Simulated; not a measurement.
# The potential step between two gates: 2H-MoS2 under 2H-MoSSe, AB

Two oppositely charged gates put a neutral stack in a displacement field D. The voltage between them is D/ε₀ times an electrical distance, shorter than the real one because the stack screens.

**Method.** Plane waves with PAW datasets (the program's set soft_2), PBE-D3(BJ); isolated slab, charged sheets 6 Å from the outer atoms behind model barriers, atoms held. Voltages count from the uncharged case.

```tsv
run	D/ε₀ (V/nm)	step in an electron's potential, upper less lower gate (eV)
run 1	0.000	0.000
run 2	0.543	0.585
run 3	1.086	1.170
run 4	2.171	2.340
run 5	4.343	?
```

Q: Estimate the withheld value from the rows shown.

A least-squares line through the 4 rows shown has slope 1.0779 and intercept −0.0003; no row lies more than 0.001 eV off it. The size of the slope, 1.078 nm, is the electrical distance; the sheets are 2.132 nm apart, and screening reaches beyond the outer atoms. At 4.343 it gives 1.0779 × 4.343 + (−0.0003) = 4.681 eV, beyond the rows fitted. Rounding and scatter of the rows alone allow about ±0.003 eV there.

The run itself gives 4.674 eV: a miss of −0.007 eV, or 0.1 % of the value. Screening stays linear to within 1 % over this range.

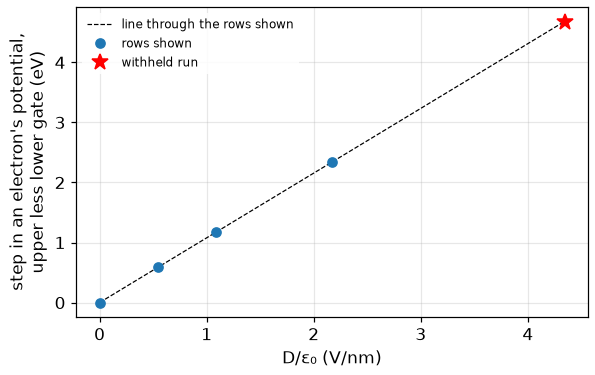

The fit and the withheld run.

**Limits.** The gates are model sheets, not atoms.

Measured cost of this study's runs, whether or not they are used above (PBE-D3(BJ), Mo2SeS3, 6 atoms, cutoff 420 eV), all on 4 threads of Arm Neoverse V1, shared host:

| run | k-mesh | runs | wall time |
| --- | --- | --- | --- |
| cell relaxation | 12×12×1 | 1 | 71 s |
| SCF, bands and DOS | 30×30×1 | 3 | 93 s to 1.7 min each |
| SCF and bands | 30×30×1 | 2 | 98 s to 1.7 min each |

[Logs are printed without paths, hosts, clocks, repeated set-up lines and the standing remarks that a program may print on its own settings, such as how far it seeks lower states.]
